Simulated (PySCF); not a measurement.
**NMR shielding calculation of C$_{3}$F$_{4}$N$_{2}$O**

The run: NMR shielding calculation of C$_{3}$F$_{4}$N$_{2}$O, SMILES Fc1nc(C(F)(F)F)no1. Method and program: GIAO wB97X/pcSseg-1 NMR shielding, non-relativistic, IEF-PCM methanol (PySCF 2.14.0).

The geometry comes from this level: GFN2-xTB. It belongs to a series of runs on one base structure; here: solvent methanol; wB97X/pcSseg-1; grid level 3. Figures and captions count atoms from 1; the log counts them from 0 in places.

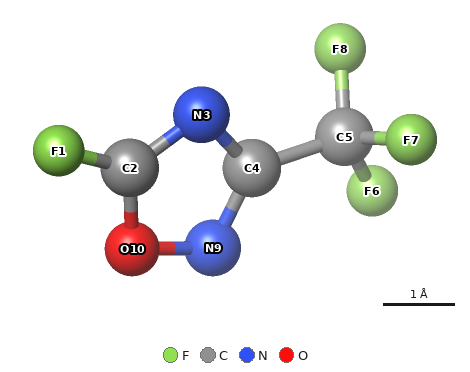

Figure 1. The structure as given in the input (ball-and-stick view, seen at a tilt; atoms are numbered from 1 in the order of the input).

Key numbers:

| quantity | value |
| --- | --- |
| outcome | converged |
| total energy | −698.153325 hartree |
| HOMO | −11.69 eV |
| LUMO | 0.79 eV |
| dipole moment | 2.11 D |
| isotropic shielding, F | 250.8 to 272.5 ppm |
| isotropic shielding, C | 3.9 to 62.6 ppm |
| isotropic shielding, N | −115.1 to 38.6 ppm |
| isotropic shielding, O | −24.4 ppm |
| hardware | 1 CPU thread, shared host |
| wall time | 27 s |
| peak memory | 0.83 GiB |

Settings chosen away from the usual ones: solvent methanol; wB97X/pcSseg-1; grid level 3.

The input:
```
{"job": {"kind": "nmr", "xc": "wB97X", "basis": "pcSseg-1", "solvent": "methanol", "pop": true, "grid": 3}, "charge": 0, "multiplicity": 1}
F      3.089503     0.582742     0.467673
C      1.898602     0.177500     0.180716
N      0.780739     0.752037     0.474694
C     -0.117351    -0.115127    -0.065548
C     -1.598736     0.116497     0.000151
F     -2.285451    -0.965082    -0.360806
F     -1.965103     1.113229    -0.811261
F     -1.986548     0.445184     1.232240
N      0.433025    -1.140168    -0.647329
O      1.760203    -0.962157    -0.493057
```

The first line tells a small driver script what to run in PySCF; the rest is the geometry in Å.

Run as:
```bash
OMP_NUM_THREADS=1 python <driver script> task.json out
```

What the program printed:
```
coarse grid: 10816 points
cycle   1  E = -697.7557249744  dE =  2.644e+00  |g| = 1.238e+00  |ddm| = 3.184e+00
cycle   2  E = -697.7934901338  dE = -3.777e-02  |g| = 1.298e+00  |ddm| = 1.222e+00
cycle   3  E = -698.0472084768  dE = -2.537e-01  |g| = 1.026e-01  |ddm| = 5.847e-01
cycle   4  E = -698.0488796979  dE = -1.671e-03  |g| = 4.120e-02  |ddm| = 8.425e-02
cycle   5  E = -698.0492068273  dE = -3.271e-04  |g| = 1.971e-02  |ddm| = 4.060e-02
cycle   6  E = -698.0492941975  dE = -8.737e-05  |g| = 3.848e-03  |ddm| = 1.527e-02
cycle   7  E = -698.0493011542  dE = -6.957e-06  |g| = 1.663e-03  |ddm| = 6.340e-03
final grid: 141288 points
cycle   8  E = -698.1533031377  dE = -1.369e-04  |g| = 1.210e-02  |ddm| = 4.101e-02
cycle   9  E = -698.1533049872  dE = -1.849e-06  |g| = 1.196e-02  |ddm| = 1.302e-02
cycle  10  E = -698.1533252110  dE = -2.022e-05  |g| = 8.649e-04  |ddm| = 5.624e-03
cycle  11  E = -698.1533253646  dE = -1.537e-07  |g| = 4.446e-04  |ddm| = 8.015e-04
cycle  12  E = -698.1533254063  dE = -4.168e-08  |g| = 1.411e-04  |ddm| = 3.746e-04
cycle  13  E = -698.1533254130  dE = -6.713e-09  |g| = 5.453e-05  |ddm| = 1.590e-04
cycle  14  E = -698.1533254145  dE = -1.467e-09  |g| = 1.999e-05  |ddm| = 8.800e-05
cycle  15  E = -698.1533254147  dE = -1.558e-10  |g| = 7.894e-06  |ddm| = 2.917e-05
```

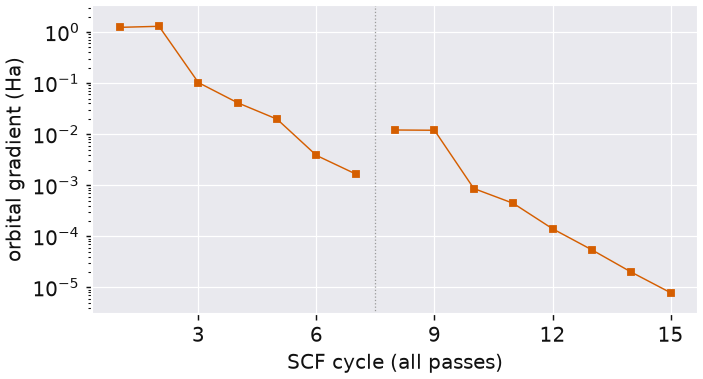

Figure 2. Convergence of the self-consistent field: orbital gradient against the SCF cycle. The dotted line marks the change from a coarse to the final integration grid. The first 7 cycles use a coarse grid, the final grid takes over at cycle 8, and the field converges after 15 cycles in all.

```
converged SCF energy = -698.1533254147

GIAO shielding tensors (ppm)
atom      isotropic    diamagn.    paramagn.     s11        s22        s33       span
  0 F      272.133     467.525    -195.392    143.011    308.293    365.094    222.083
  1 C        3.904     254.806    -250.902    -66.488     38.582     39.620    106.108
  2 N       38.618     331.912    -293.294   -116.523     10.384    221.992    338.515
  3 C       19.482     257.357    -237.875    -80.743     38.280    100.909    181.652
  4 C       62.650     235.907    -173.258     47.911     66.658     73.380     25.469
  5 F      272.512     469.978    -197.466    191.538    270.493    355.505    163.967
  6 F      250.828     471.342    -220.514    169.883    244.949    337.651    167.768
  7 F      256.930     471.316    -214.386    180.502    250.376    339.913    159.410
  8 N     -115.091     323.422    -438.513   -334.024    -74.498     63.250    397.274
  9 O      -24.444     399.689    -424.133   -156.985    -48.445    132.098    289.083
```

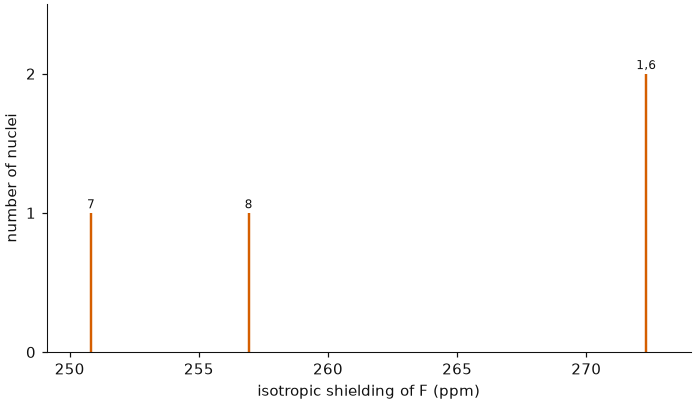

Figure 3. Isotropic shieldings of the fluorine nuclei in this fixed geometry, labelled by atom number; shielding grows to the right, so chemical shift grows to the left. The least shielded is F7 (250.8 ppm), the most shielded F6 (272.5 ppm).

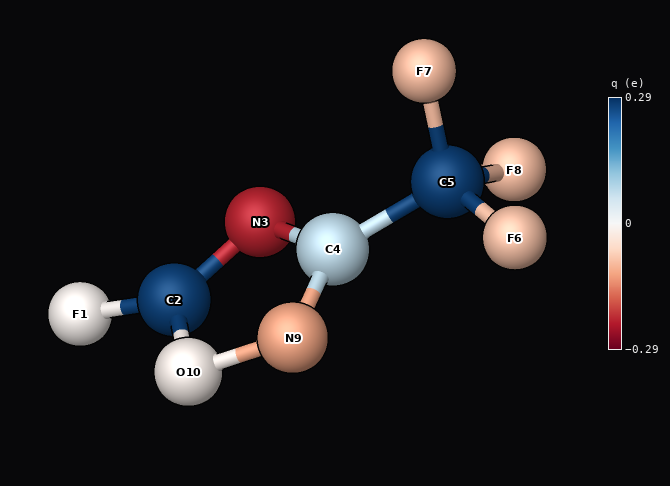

Figure 4. Hirshfeld charges, as the colour of each atom (ball-and-stick view, seen at a tilt; atoms are numbered from 1 in the order of the input). By element: F −0.09 to −0.01, C +0.07 to +0.27, N −0.22 to −0.11 and O −0.01 e.

Hardware used: one thread of Arm Neoverse V2. The machine was shared with other jobs.
